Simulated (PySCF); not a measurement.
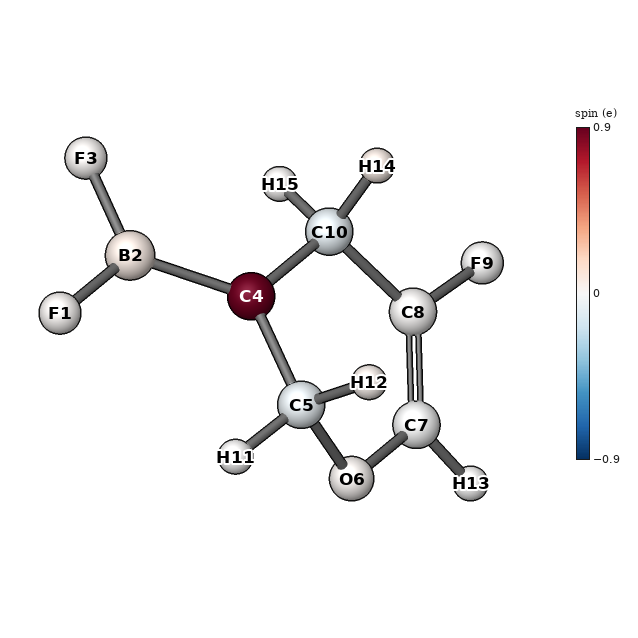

Atoms are coloured by their Mulliken spin populations. Charge 0, doublet. The geometry was computed by an optimisation with GFN2-xTB. No frequency run is at hand to confirm it as a minimum. Properties computed with UKS B3LYP, pcH-1 on B C F H O, non-relativistic (PySCF 2.14.0).

List the Mulliken spin populations.

```
atom  value (e)
  F1       0.02
  B2       0.07
  F3       0.02
  C4       0.88
  C5      −0.06
  O6       0.03
  C7       0.00
  C8       0.01
  F9       0.00
 C10      −0.07
 H11       0.00
 H12       0.04
 H13       0.00
 H14       0.06
 H15       0.01
```

Mulliken values depend strongly on the basis set. The geometry is semi-empirical. Around B such bond lengths and angles can be off by a tenth of an ångström or more and by several degrees, and values that hang on the shape move with them.

Run time: the PySCF run behind this (15 atoms in its input) took 92 s on one thread of Arm Neoverse V2, with a peak memory of 0.97 GiB. The host was shared, so the time is rough.
